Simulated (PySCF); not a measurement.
## Electronic structure of C6H7FO2 in real space

```xyz
16

C     2.6792    0.8077    0.1017
O     1.8741   -0.1636    0.7456
C     0.5574   -0.1624    0.4689
C    -0.2584   -1.0932    0.9743
C    -1.7266   -1.0572    0.7332
F    -2.3962   -0.6733    1.9228
C    -2.0524   -0.0607   -0.3307
C    -1.1417    0.7954   -0.7743
O     0.1614    0.8115   -0.3957
H     3.6873    0.6355    0.4720
H     2.6559    0.6844   -0.9843
H     2.3580    1.8210    0.3553
H     0.1428   -1.8358    1.6398
H    -2.1434   -2.0518    0.5220
H    -3.0681   -0.0084   -0.6830
H    -1.3369    1.5597   -1.5114
```

Geometry: GFN2-xTB.

Theory: PBE0/pcSseg-1, SCF density, gas phase, non-relativistic (PySCF).

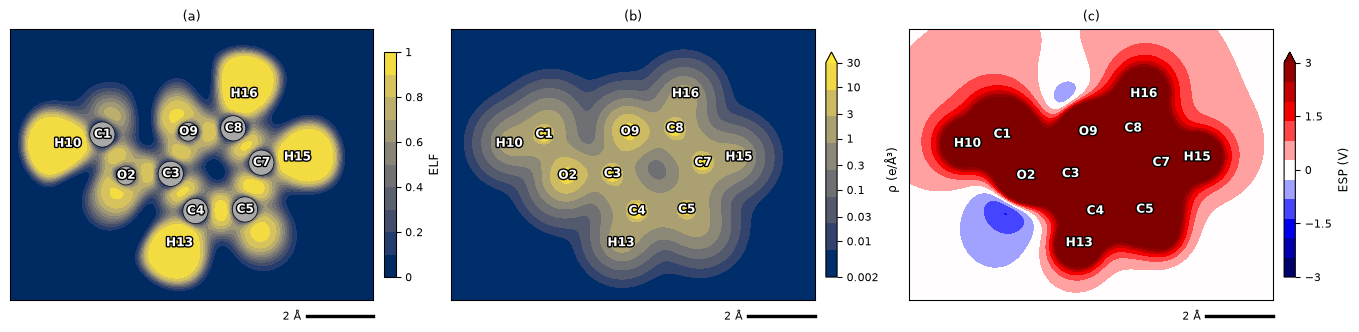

Figure 1. (a) electron localisation function; (b) electron density; (c) electrostatic potential on the plane of atoms C3, C4 and H13. Grey discs cover the atomic cores in the ELF map.

Read the bonding off the picture.

The plane passes through C, O and H nuclei.
C–C (1.33 Å): ρ at the midpoint is about 2.3 e/Å³; the ELF peaks at about 0.90 between the atoms: a short, multiple covalent bond.
C–O (1.35 Å): ρ is about 2.4 e/Å³ halfway, with its minimum of 2.1 e/Å³ about 0.5 Å from C; the ELF peaks at about 0.90 between the atoms: a shared but strongly polarised pair.
C–H (1.07 Å): ρ at the midpoint is about 2 e/Å³; the ELF climbs to about 1 towards the hydrogen, as it does in any bond to H; a covalent bond by its length.
C–O (1.42 Å): the density is about 2 e/Å³ at the midpoint, with its minimum of 1.7 e/Å³ about 0.5 Å from C; the ELF peaks at about 0.90 between the atoms (a polar covalent bond).
C–C (1.49 Å): ρ is about 1.8 e/Å³ halfway; the ELF peaks at about 0.95 between the atoms: a shared electron pair.
The ELF also peaks beside O2 and O9, away from the bonds: lone-pair regions.
In this plane, outside the dense part of the molecule, the potential is most negative (−1.4 V) near O2.

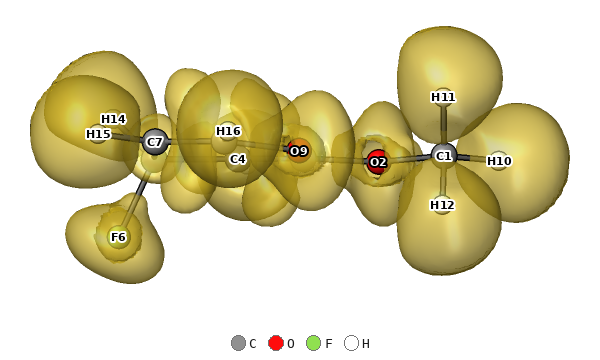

Figure 2. Isosurface of the electron localisation function at 0.75 (yellow), seen from one side. Only the valence region is drawn (cores and ρ < 0.01 e/Å³ removed).

Identify the bonds, lone pairs and shells in this picture.

At this value the surface marks out four regions between bonded C–C atoms (shared pairs), seven regions around hydrogen nuclei, one region on F in which the atom's valence shell and bonds are merged and two regions on O in which the atom's valence shell and bonds are merged.

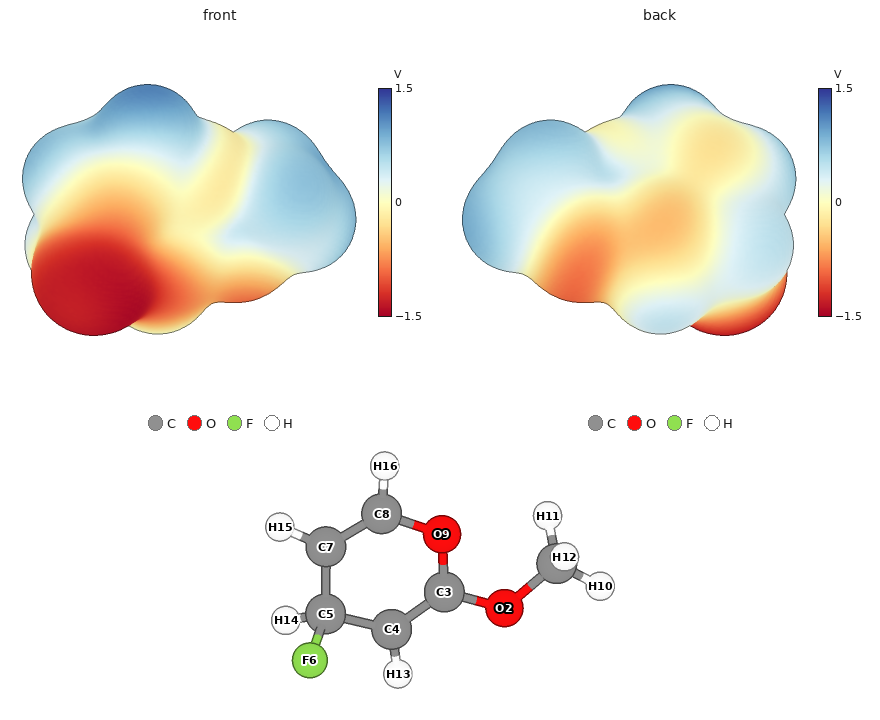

Figure 3. The molecular electrostatic potential painted on the density surface at 0.001 e/bohr³, seen from the front and from behind; the colour scale runs from red (negative) to blue (positive). The bare structure is drawn below in the same view.

Where is the surface potential most negative and most positive?

The most negative region (about −1.4 V) lies over F6, the most positive (about +1.1 V) over H16.

The PBE0/pcSseg-1 NMR shielding run behind this (16 atoms in its input) took 29 s of wall time on one thread of Arm Neoverse V2, with a peak memory of 0.83 GiB. The host was shared with other jobs, which can slow a run.
